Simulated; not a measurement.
# Cu on the C site in C: how the atoms around it move

Cu on the C site in C, a crystal with space group Fd3̄m: charge state −1, in a supercell of 128 atoms. The atoms were relaxed with PBEsol.

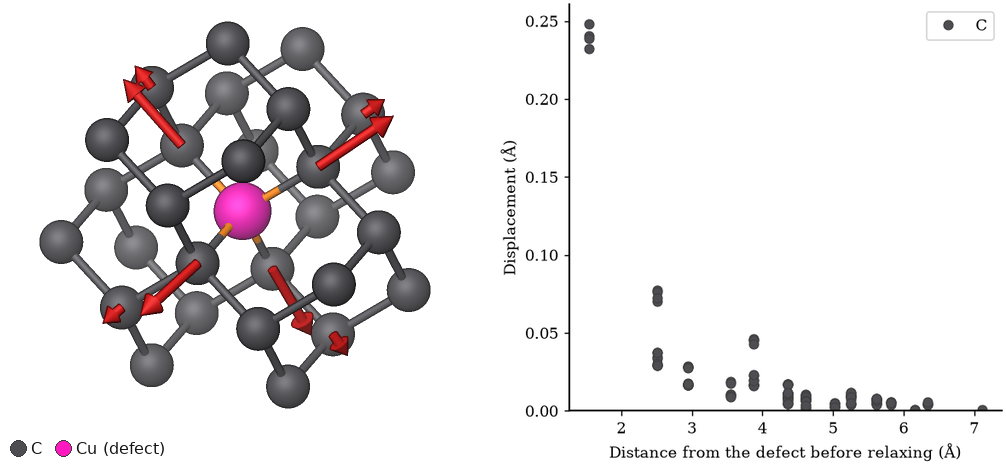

Left: the surroundings of the defect before relaxing, with arrows 6 times as long as the displacements. Right: how far each other atom moves.

The nearest neighbours of the Cu atom are four C. Their distance from it grows from 1.54 to 1.77 Å on average. The largest displacement of another atom is 0.25 Å; beyond 5.0 Å, half the shortest distance between a defect and its periodic image, no atom moves by more than 0.02 Å.

Cost of the run (relaxation of atoms, PBEsol, CuC127, 128 atoms, charge -1, k-mesh 1×1×1, cutoff 420 eV): 2.9 min of wall time on 4 threads of Arm Neoverse V1, shared host.
